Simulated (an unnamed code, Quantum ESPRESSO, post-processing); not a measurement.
# Thickness dependence of 1T-ZrSe2, part 3 of 8

Wanted: polarisability and band edges of 1T-ZrSe2, layer by layer.

Quantum ESPRESSO 7.5; plane-wave DFT, LDA, GBRV ultrasoft pseudopotentials; geometry by the unnamed code with PAW datasets.

So far. Step 3 (Self-consistent run, 1 layer: no field): The run needed 12 iterations to bring the estimated error under 1e-09 Ry; the largest force on any atom, held or free, is 0.53 eV/Å. Step 6 (Electrostatic potential, 1 layer): The slope in the vacuum is 0.100 eV/Å for an applied 0.10 V/Å, as it should be.

### Step 7. Band structure, 1 layer: no field

The density is frozen and the levels are solved along a path.

The input, n1.f0.bands.in:

```
&control
  prefix = 'n1.f0.bands'
  outdir = './out'
  pseudo_dir = './pseudo'
  calculation = 'bands'
  tefield = .true.
  dipfield = .true.
/
&system
  ibrav = 0
  nat = 3
  ntyp = 2
  ecutwfc = 40
  ecutrho = 200
  occupations = 'smearing'
  smearing = 'fd'
  degauss = 0.004
  edir = 3
  emaxpos = 0.97
  eopreg = 0.04
  eamp = 0.0
  nbnd = 16
/
&electrons
  conv_thr = 1e-07
  mixing_beta = 0.4
  electron_maxstep = 120
  mixing_mode = 'local-TF'
/
ATOMIC_SPECIES
  Se  78.9710  se_lda_v1.uspp.F.UPF
  Zr  91.2240  zr_lda_v1.uspp.F.UPF
CELL_PARAMETERS angstrom
  3.80661945067971 0.00000000000000 0.00000000000000
  -1.90330972533985 3.29662914682859 0.00000000000000
  0.00000000000000 0.00000000000000 20.46334616620000
ATOMIC_POSITIONS crystal
  Se  0.666666666667 0.333333333333 0.422907482676
  Zr  0.000000000000 0.000000000000 0.500000024535
  Se  0.333333333333 0.666666666667 0.577092492789
K_POINTS crystal_b
4
  0.0000000000 0.0000000000 0.0000000000 12
  0.5000000000 0.0000000000 0.0000000000 12
  0.3333333333 0.3333333333 0.0000000000 12
  0.0000000000 0.0000000000 0.0000000000 1
```

Started as:

```sh
$ cp -r out/n1.f0.save out/n1.f0.bands.save
$ cp out/n1.f0.xml out/n1.f0.bands.xml
$ OMP_NUM_THREADS=1 mpirun -n 4 pw.x -nk 4 -in n1.f0.bands.in > n1.f0.bands.out
```

What it wrote:

```text
[banner, memory and clock lines left out]
Program PWSCF v.7.5 starts

          URL

     Presently no symmetry can be used with electric field

     Atomic positions and unit cell read from directory:
     ./out/n1.f0.bands.save/

     G-vector sticks info

     bravais-lattice index     =            0
     lattice parameter (alat)  =       7.1935  a.u.
     unit-cell volume          =    1732.9371 (a.u.)^3
     number of atoms/cell      =            3
     number of atomic types    =            2
     number of electrons       =        24.00
     number of Kohn-Sham states=           16
     kinetic-energy cutoff     =      40.0000  Ry
     charge density cutoff     =     200.0000  Ry
     Exchange-correlation= SLA  PZ   NOGX NOGC
                           (   1   1   0   0   0   0   0)

     celldm(1)=   7.193468  celldm(2)=   0.000000  celldm(3)=   0.000000
     celldm(4)=   0.000000  celldm(5)=   0.000000  celldm(6)=   0.000000

     crystal axes: (cart. coord. in units of alat)
               a(1) = (   1.000000   0.000000   0.000000 )
               a(2) = (  -0.500000   0.866025   0.000000 )
               a(3) = (   0.000000   0.000000   5.375727 )

     reciprocal axes: (cart. coord. in units 2 pi/alat)
               b(1) = (  1.000000  0.577350 -0.000000 )
               b(2) = (  0.000000  1.154701  0.000000 )
               b(3) = (  0.000000 -0.000000  0.186021 )

     PseudoPot. # 1 for Se read from file:
     ./pseudo/se_lda_v1.uspp.F.UPF
     Pseudo is Ultrasoft + core correction, Zval =  6.0
     Generated by new atomic code, or converted to UPF format
     Using radial grid of  877 points,  6 beta functions with:
                l(1) =   0
                l(2) =   0
                l(3) =   1
                l(4) =   1
                l(5) =   2
                l(6) =   2
     Q(r) pseudized with  8 coefficients,  rinner =    1.300   1.300   1.300
                                                       1.300   1.300

     PseudoPot. # 2 for Zr read from file:
     ./pseudo/zr_lda_v1.uspp.F.UPF
     Pseudo is Ultrasoft + core correction, Zval = 12.0
     Generated by new atomic code, or converted to UPF format
     Using radial grid of  887 points,  6 beta functions with:
                l(1) =   0
                l(2) =   0
                l(3) =   1
                l(4) =   1
                l(5) =   2
                l(6) =   2
     Q(r) pseudized with  6 coefficients,  rinner =    1.200   1.200   1.200
                                                       1.200   1.200

     atomic species   valence    mass     pseudopotential
     Se                6.00    78.97100     Se( 1.00)
     Zr               12.00    91.22400     Zr( 1.00)

     No symmetry found

   Cartesian axes

     site n.     atom                  positions (alat units)
         1        Se     tau(   1) = (   0.5000000   0.2886751   2.2734351  )
         2        Zr     tau(   2) = (   0.0000000   0.0000000   2.6878635  )
         3        Se     tau(   3) = (  -0.0000000   0.5773503   3.1022916  )

     number of k points=    37  Fermi-Dirac smearing, width (Ry)=  0.0040
                       cart. coord. in units 2pi/alat
        k(    1) = (   0.0000000   0.0000000   0.0000000), wk =   0.0540541
        k(    2) = (   0.0416667   0.0240563   0.0000000), wk =   0.0540541
        k(    3) = (   0.0833333   0.0481125   0.0000000), wk =   0.0540541
        k(    4) = (   0.1250000   0.0721688   0.0000000), wk =   0.0540541
        k(    5) = (   0.1666667   0.0962250   0.0000000), wk =   0.0540541
        k(    6) = (   0.2083333   0.1202813   0.0000000), wk =   0.0540541
        k(    7) = (   0.2500000   0.1443376   0.0000000), wk =   0.0540541
        k(    8) = (   0.2916667   0.1683938   0.0000000), wk =   0.0540541
        k(    9) = (   0.3333333   0.1924501   0.0000000), wk =   0.0540541
        k(   10) = (   0.3750000   0.2165064   0.0000000), wk =   0.0540541
        k(   11) = (   0.4166667   0.2405626   0.0000000), wk =   0.0540541
        k(   12) = (   0.4583333   0.2646189   0.0000000), wk =   0.0540541
        k(   13) = (   0.5000000   0.2886751   0.0000000), wk =   0.0540541
        k(   14) = (   0.4861111   0.3127314   0.0000000), wk =   0.0540541
        k(   15) = (   0.4722222   0.3367877   0.0000000), wk =   0.0540541
        k(   16) = (   0.4583333   0.3608439   0.0000000), wk =   0.0540541
        k(   17) = (   0.4444444   0.3849002   0.0000000), wk =   0.0540541
        k(   18) = (   0.4305556   0.4089564   0.0000000), wk =   0.0540541
        k(   19) = (   0.4166667   0.4330127   0.0000000), wk =   0.0540541
        k(   20) = (   0.4027778   0.4570690   0.0000000), wk =   0.0540541
        k(   21) = (   0.3888889   0.4811252   0.0000000), wk =   0.0540541
        k(   22) = (   0.3750000   0.5051815   0.0000000), wk =   0.0540541
        k(   23) = (   0.3611111   0.5292377   0.0000000), wk =   0.0540541
        k(   24) = (   0.3472222   0.5532940   0.0000000), wk =   0.0540541
        k(   25) = (   0.3333333   0.5773503   0.0000000), wk =   0.0540541
        k(   26) = (   0.3055556   0.5292377   0.0000000), wk =   0.0540541
        k(   27) = (   0.2777778   0.4811252   0.0000000), wk =   0.0540541
        k(   28) = (   0.2500000   0.4330127   0.0000000), wk =   0.0540541
        k(   29) = (   0.2222222   0.3849002   0.0000000), wk =   0.0540541
        k(   30) = (   0.1944444   0.3367877   0.0000000), wk =   0.0540541
        k(   31) = (   0.1666667   0.2886751   0.0000000), wk =   0.0540541
        k(   32) = (   0.1388889   0.2405626   0.0000000), wk =   0.0540541
        k(   33) = (   0.1111111   0.1924501   0.0000000), wk =   0.0540541
        k(   34) = (   0.0833333   0.1443376   0.0000000), wk =   0.0540541
        k(   35) = (   0.0555556   0.0962250   0.0000000), wk =   0.0540541
        k(   36) = (   0.0277778   0.0481125   0.0000000), wk =   0.0540541
        k(   37) = (   0.0000000   0.0000000   0.0000000), wk =   0.0540541

     Dense  grid:    82699 G-vectors     FFT dimensions: (  36,  36, 180)

     Smooth grid:    59261 G-vectors     FFT dimensions: (  30,  30, 160)

     The potential is recalculated from file :
     ./out/n1.f0.bands.save/charge-density

     negative rho (up, down):  6.099E-02 0.000E+00

     Adding external electric field

     Computed dipole along edir(3) :
        Dipole               -0.0000 Ry au,         -0.0001 Debye
        Dipole field         -0.0000 Ry au,

        Potential amp.        0.0000 Ry
        Total length         37.1233 bohr

     Starting wfcs are   21 randomized atomic wfcs

     Band Structure Calculation
     Davidson diagonalization with overlap

     ethr =  4.17E-10,  avg # of iterations = 50.6

     End of band structure calculation

          k = 0.0000 0.0000 0.0000 (  7391 PWs)   bands (ev):

   -51.3374 -29.4235 -29.3164 -29.3164 -14.9378 -14.0639  -6.0119  -4.4917
    -4.4917  -3.1037  -1.9967  -1.9967  -0.9545  -0.9545  -0.3571   2.4113

          k = 0.0417 0.0241 0.0000 (  7421 PWs)   bands (ev):

   -51.3372 -29.4228 -29.3195 -29.3171 -14.9227 -14.0634  -5.9902  -4.5492
    -4.4827  -3.0475  -2.1772  -2.0766  -0.9098  -0.8689  -0.3120   2.3129

          k = 0.0833 0.0481 0.0000 (  7439 PWs)   bands (ev):

   -51.3367 -29.4207 -29.3284 -29.3190 -14.8783 -14.0620  -5.9260  -4.6909
    -4.4569  -2.9151  -2.5888  -2.2589  -0.8773  -0.6705  -0.1867   2.0060

          k = 0.1250 0.0722 0.0000 (  7405 PWs)   bands (ev):

   -51.3357 -29.4174 -29.3426 -29.3221 -14.8067 -14.0596  -5.8232  -4.8640
    -4.4186  -3.0870  -2.7727  -2.4688  -0.9106  -0.4375  -0.0265   1.7278

          k = 0.1667 0.0962 0.0000 (  7425 PWs)   bands (ev):

   -51.3346 -29.4132 -29.3610 -29.3261 -14.7121 -14.0560  -5.6906  -5.0311
    -4.3751  -3.6015  -2.6779  -2.6675  -0.9889  -0.2124   0.1319   1.5456

          k = 0.2083 0.1203 0.0000 (  7391 PWs)   bands (ev):

   -51.3332 -29.4085 -29.3821 -29.3307 -14.6001 -14.0503  -5.5526  -5.1638
    -4.3360  -4.0893  -2.8347  -2.6661  -1.0929  -0.0173   0.2764   1.5037

          k = 0.2500 0.1443 0.0000 (  7379 PWs)   bands (ev):

   -51.3317 -29.4082 -29.3997 -29.3357 -14.4792 -14.0407  -5.4952  -5.2067
    -4.4961  -4.3117  -2.9583  -2.7488  -1.2046   0.1384   0.4034   1.6155

          k = 0.2917 0.1684 0.0000 (  7392 PWs)   bands (ev):

   -51.3302 -29.4287 -29.3965 -29.3407 -14.3613 -14.0232  -5.6019  -5.1880
    -4.7027  -4.3089  -3.0337  -2.9089  -1.3075   0.2559   0.5158   1.8561

          k = 0.3333 0.1925 0.0000 (  7416 PWs)   bands (ev):

   -51.3288 -29.4495 -29.3917 -29.3453 -14.2632 -13.9898  -5.8176  -5.2281
    -4.6506  -4.3267  -3.1067  -3.0665  -1.3934   0.3430   0.6174   2.1808

          k = 0.3750 0.2165 0.0000 (  7406 PWs)   bands (ev):

   -51.3276 -29.4674 -29.3874 -29.3493 -14.2000 -13.9356  -6.0643  -5.2347
    -4.5341  -4.3563  -3.2904  -3.0702  -1.4617   0.4079   0.7057   2.5420

          k = 0.4167 0.2406 0.0000 (  7406 PWs)   bands (ev):

   -51.3267 -29.4811 -29.3841 -29.3523 -14.1685 -13.8738  -6.2720  -5.1964
    -4.4707  -4.3867  -3.4098  -3.0604  -1.5134   0.4551   0.7738   2.6779

          k = 0.4583 0.2646 0.0000 (  7410 PWs)   bands (ev):

   -51.3261 -29.4896 -29.3821 -29.3542 -14.1550 -13.8269  -6.4065  -5.1423
    -4.4776  -4.4085  -3.4525  -3.0497  -1.5470   0.4848   0.8155   2.7217

          k = 0.5000 0.2887 0.0000 (  7428 PWs)   bands (ev):

   -51.3259 -29.4926 -29.3813 -29.3549 -14.1513 -13.8097  -6.4528  -5.1153
    -4.4949  -4.4164  -3.4578  -3.0453  -1.5588   0.4950   0.8292   2.7369

          k = 0.4861 0.3127 0.0000 (  7412 PWs)   bands (ev):

   -51.3259 -29.4921 -29.3813 -29.3557 -14.1485 -13.8106  -6.4445  -5.1212
    -4.4913  -4.4147  -3.4578  -3.0946  -1.5195   0.4934   0.8215   2.6874

          k = 0.4722 0.3368 0.0000 (  7422 PWs)   bands (ev):

   -51.3258 -29.4908 -29.3811 -29.3583 -14.1401 -13.8131  -6.4195  -5.1384
    -4.4810  -4.4093  -3.4589  -3.2275  -1.4158   0.4892   0.7987   2.5743

          k = 0.4583 0.3608 0.0000 (  7402 PWs)   bands (ev):

   -51.3257 -29.4885 -29.3807 -29.3625 -14.1266 -13.8173  -6.3781  -5.1653
    -4.4652  -4.3992  -3.4640  -3.4137  -1.2751   0.4844   0.7614   2.4427

          k = 0.4444 0.3849 0.0000 (  7396 PWs)   bands (ev):

   -51.3255 -29.4855 -29.3803 -29.3681 -14.1083 -13.8232  -6.3210  -5.1993
    -4.4469  -4.3835  -3.6264  -3.4769  -1.1190   0.4810   0.7108   2.3153

          k = 0.4306 0.4090 0.0000 (  7402 PWs)   bands (ev):

   -51.3254 -29.4816 -29.3798 -29.3751 -14.0860 -13.8305  -6.2487  -5.2376
    -4.4337  -4.3614  -3.8427  -3.5010  -0.9600   0.4803   0.6491   2.2045

          k = 0.4167 0.4330 0.0000 (  7410 PWs)   bands (ev):

   -51.3252 -29.4769 -29.3831 -29.3792 -14.0606 -13.8393  -6.1622  -5.2769
    -4.4478  -4.3325  -4.0311  -3.5388  -0.8052   0.4813   0.5793   2.1188

          k = 0.4028 0.4571 0.0000 (  7410 PWs)   bands (ev):

   -51.3250 -29.4716 -29.3919 -29.3786 -14.0332 -13.8494  -6.0625  -5.3146
    -4.5380  -4.2966  -4.1371  -3.5911  -0.6589   0.4814   0.5057   2.0653

          k = 0.3889 0.4811 0.0000 (  7408 PWs)   bands (ev):

   -51.3248 -29.4656 -29.4012 -29.3781 -14.0049 -13.8606  -5.9509  -5.3480
    -4.7067  -4.2537  -4.1545  -3.6569  -0.5252   0.4344   0.4763   2.0493

          k = 0.3750 0.5052 0.0000 (  7419 PWs)   bands (ev):

   -51.3247 -29.4591 -29.4107 -29.3775 -13.9773 -13.8728  -5.8290  -5.3756
    -4.9000  -4.2043  -4.1354  -3.7336  -0.4098   0.3739   0.4625   2.0732

          k = 0.3611 0.5292 0.0000 (  7415 PWs)   bands (ev):

   -51.3245 -29.4522 -29.4201 -29.3771 -13.9518 -13.8857  -5.6982  -5.3960
    -5.0893  -4.1493  -4.1075  -3.8169  -0.3213   0.3358   0.4382   2.1354

          k = 0.3472 0.5533 0.0000 (  7419 PWs)   bands (ev):

   -51.3245 -29.4448 -29.4290 -29.3769 -13.9298 -13.8992  -5.5605  -5.4089
    -5.2638  -4.0930  -4.0817  -3.8982  -0.2690   0.3313   0.4041   2.2305

          k = 0.3333 0.5774 0.0000 (  7425 PWs)   bands (ev):

   -51.3244 -29.4372 -29.4372 -29.3768 -13.9130 -13.9128  -5.4212  -5.4145
    -5.4143  -4.0641  -4.0639  -3.9447  -0.2538   0.3622   0.3622   2.3502

          k = 0.3056 0.5292 0.0000 (  7409 PWs)   bands (ev):

   -51.3246 -29.4504 -29.4214 -29.3772 -13.9405 -13.9000  -5.6509  -5.4077
    -5.1262  -4.1783  -4.0690  -3.8231  -0.2854   0.2637   0.4759   2.1090

          k = 0.2778 0.4811 0.0000 (  7411 PWs)   bands (ev):

   -51.3250 -29.4577 -29.4056 -29.3786 -13.9666 -13.9220  -5.7706  -5.3911
    -4.8439  -4.2714  -4.1404  -3.6344  -0.3377   0.1562   0.5783   1.9239

          k = 0.2500 0.4330 0.0000 (  7393 PWs)   bands (ev):

   -51.3259 -29.4582 -29.3913 -29.3802 -13.9900 -13.9830  -5.7703  -5.3823
    -4.6019  -4.2716  -4.2666  -3.4201  -0.4043   0.0460   0.6517   1.7964

          k = 0.2222 0.3849 0.0000 (  7391 PWs)   bands (ev):

   -51.3271 -29.4513 -29.3878 -29.3731 -14.0809 -14.0097  -5.6564  -5.3831
    -4.5448  -4.3028  -4.1652  -3.1916  -0.4944  -0.0629   0.7156   1.7023

          k = 0.1944 0.3368 0.0000 (  7389 PWs)   bands (ev):

   -51.3285 -29.4377 -29.3922 -29.3605 -14.2081 -14.0256  -5.4597  -5.3748
    -4.7103  -4.1835  -3.9665  -2.9668  -0.5879  -0.1641   0.7407   1.6585

          k = 0.1667 0.2887 0.0000 (  7385 PWs)   bands (ev):

   -51.3302 -29.4186 -29.3979 -29.3489 -14.3528 -14.0378  -5.3351  -5.3102
    -4.7811  -4.0929  -3.6993  -2.7740  -0.6571  -0.2502   0.6685   1.7150

          k = 0.1389 0.2406 0.0000 (  7397 PWs)   bands (ev):

   -51.3320 -29.4041 -29.3959 -29.3389 -14.5021 -14.0469  -5.4050  -5.2502
    -4.5860  -3.9929  -3.3851  -2.6504  -0.6936  -0.3226   0.5071   1.8174

          k = 0.1111 0.1925 0.0000 (  7411 PWs)   bands (ev):

   -51.3337 -29.4102 -29.3722 -29.3307 -14.6433 -14.0535  -5.5895  -5.1163
    -4.4262  -3.7189  -3.0436  -2.6270  -0.7093  -0.4069   0.3036   1.6586

          k = 0.0833 0.1443 0.0000 (  7423 PWs)   bands (ev):

   -51.3352 -29.4156 -29.3501 -29.3244 -14.7652 -14.0583  -5.7628  -4.9400
    -4.4148  -3.2456  -2.7281  -2.6761  -0.7242  -0.5383   0.0861   1.7048

          k = 0.0556 0.0962 0.0000 (  7413 PWs)   bands (ev):

   -51.3364 -29.4198 -29.3322 -29.3200 -14.8589 -14.0614  -5.8980  -4.7419
    -4.4486  -2.8683  -2.7107  -2.3640  -0.7649  -0.7122  -0.1285   1.9394

          k = 0.0278 0.0481 0.0000 (  7421 PWs)   bands (ev):

   -51.3372 -29.4225 -29.3205 -29.3173 -14.9177 -14.0633  -5.9830  -4.5669
    -4.4798  -3.0303  -2.2272  -2.1046  -0.8786  -0.8650  -0.2967   2.2730

          k = 0.0000 0.0000 0.0000 (  7391 PWs)   bands (ev):

   -51.3374 -29.4235 -29.3164 -29.3164 -14.9378 -14.0639  -6.0119  -4.4917
    -4.4917  -3.1037  -1.9967  -1.9967  -0.9545  -0.9545  -0.3571   2.4113

     XML data file, pseudopotentials, collected wavefunctions

```

Read from the output:

```
dipole along the normal              : -2.08e-5 e·Å
valence top, on the run's zero       : -1.997 eV
conduction bottom, on the run's zero : -1.559 eV
gap by band count                    : 0.4379 eV
```

Band numbers count within the set of bands kept for display. The electronic bands at the labelled points (eV, zero at the highest filled level of the SCF mesh; v1 is the highest filled band, c1 the lowest empty one):

| point | v4 | v3 | v2 | v1 | c1 | c2 | c3 | c4 |
| --- | --- | --- | --- | --- | --- | --- | --- | --- |
| Γ | -2.50 | -1.11 | 0.00 | 0.00 | 1.04 | 1.04 | 1.64 | 4.41 |
| M | -2.50 | -2.42 | -1.46 | -1.05 | 0.44 | 2.49 | 2.83 | 4.73 |
| K | -3.42 | -2.07 | -2.07 | -1.95 | 1.74 | 2.36 | 2.36 | 4.35 |
| Γ | -2.50 | -1.11 | 0.00 | 0.00 | 1.04 | 1.04 | 1.64 | 4.41 |

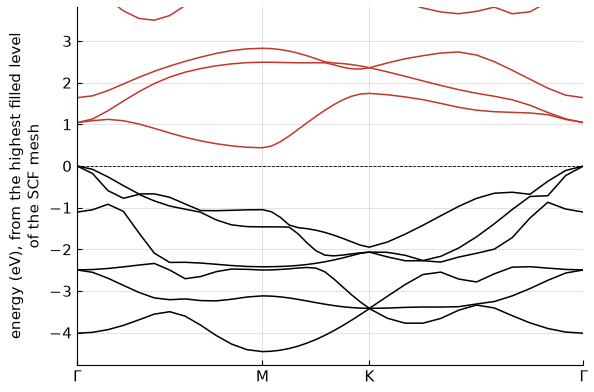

Electronic bands along the path; lines of filled and empty bands in two colours.

Along this path the valence top lies at Γ and the conduction bottom at M.

### Step 8. Polarisability from the dipole between 0 and 0.1 V/A, 1 layer

Read from the output:

| Quantity | Value |
| --- | --- |
| change of slope in the vacuum | 0.10000 eV/Å |
| polarisability a cell | 5.208 Å³ |
| sheet polarisability 4πα/A | 5.215 Å |

The change of the potential energy, second field less first by z:

| z (Å) | change of the potential energy, second field less first (eV) |
| --- | --- |
| 0 | -0.381 |
| 1 | -0.662 |
| 2 | -0.562 |
| 3 | -0.462 |
| 4 | -0.362 |
| 5 | -0.262 |
| 6 | -0.163 |
| 7 | -0.0714 |
| 8 | -0.0167 |
| 9 | -0.00548 |
| 10 | -0.00184 |
| 11 | 0.00425 |
| 12 | 0.00902 |
| 13 | 0.0391 |
| 14 | 0.119 |
| 15 | 0.217 |
| 16 | 0.317 |
| 17 | 0.417 |
| 18 | 0.517 |
| 19 | 0.617 |
| 20 | 0.436 |

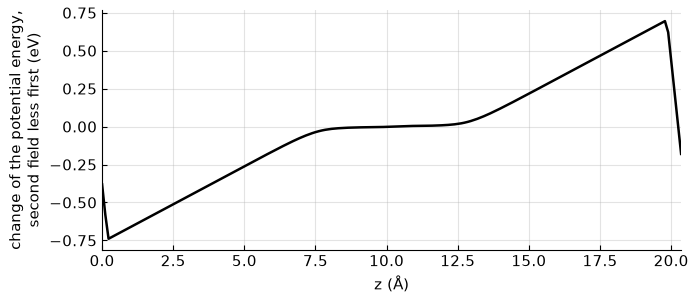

Change of the potential energy, second field less first, plotted against z.

(Continued in part 4 of 8.)

[Logs are printed without paths, hosts, clocks, repeated set-up lines and the standing remarks that a program may print on its own settings, such as how far it seeks lower states.]

[Hosts, paths, dates, database ids (printed as entryN), source tags and the programs' standing remarks are cut or masked in the printed files.]

[Maps of the electrostatic potential energy from the unnamed code leave out the sawtooth potential of an applied field or a dipole correction, so their vacuum need not be flat; planar profiles and work functions include it.]
